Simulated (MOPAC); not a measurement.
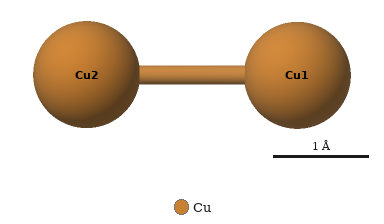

Figure 1. The structure (ball-and-stick view, seen on its broad side; atoms are numbered from 1 in the order of the input). Sticks mark near contacts.

# Cu2 (charge −1): energy and gradient calculation

- system: Cu2, charge −1, multiplicity 2
- method: PM7, unrestricted, dispersion built in, COSMO solvent methanol (MOPAC 23.2.5)

The geometry is that of the parent species in another charge or spin state.

Input (calc.py)
```python
from ase.calculators.mopac import MOPAC
from ase.io import read

mol = read("mol.xyz")
calc = MOPAC(label="job", method="PM7", task="1SCF GRADIENTS EPS=32.6 DISP AUX(PRECISION=6) THREADS=1 UHF DOUBLET", charge=-1)
mol.calc = calc
e = mol.get_potential_energy()
print("energy / eV: %.6f" % e)
print("forces (eV/A):")
for sym, f in zip(mol.get_chemical_symbols(), mol.get_forces()):
    print(f"{sym:2s} {f[0]:10.5f} {f[1]:10.5f} {f[2]:10.5f}")
print("heat of formation (kcal/mol): %.4f" % (calc.get_final_heat_of_formation() / 0.0433641153))
```

File mol.xyz
```
2

Cu     0.000000     0.000000     0.000000
Cu     0.000000     0.000000     2.219700
```

Hardware: 1 thread of AMD EPYC (Zen 4), 64 GiB of memory available, shared host.

Launched with:
```bash
export ASE_MOPAC_COMMAND="mopac PREFIX.mop > /dev/null 2>&1"
python calc.py
```

What the program printed
```
energy / eV: 8.176181
forces (eV/A):
Cu   -0.00877    0.00634   -7.92483
Cu    0.00877   -0.00634    7.92483
heat of formation (kcal/mol): 188.5472
```

Results in brief

- outcome: converged
- total energy: −49.433510 hartree
- dispersion energy: 0.000000 hartree
- heat of formation: 188.55 kcal/mol
- basis functions: 18
- largest force: 7.925 eV/Å
- ⟨S²⟩: 0.750
- peak memory: 0.12 GiB

Notes

MOPAC's energies along a path are heats of formation.

The MOPAC run behind this (2 atoms in its input) took 0.5 s on one thread of AMD EPYC 9R14 (Zen 4). The machine was shared with other jobs.
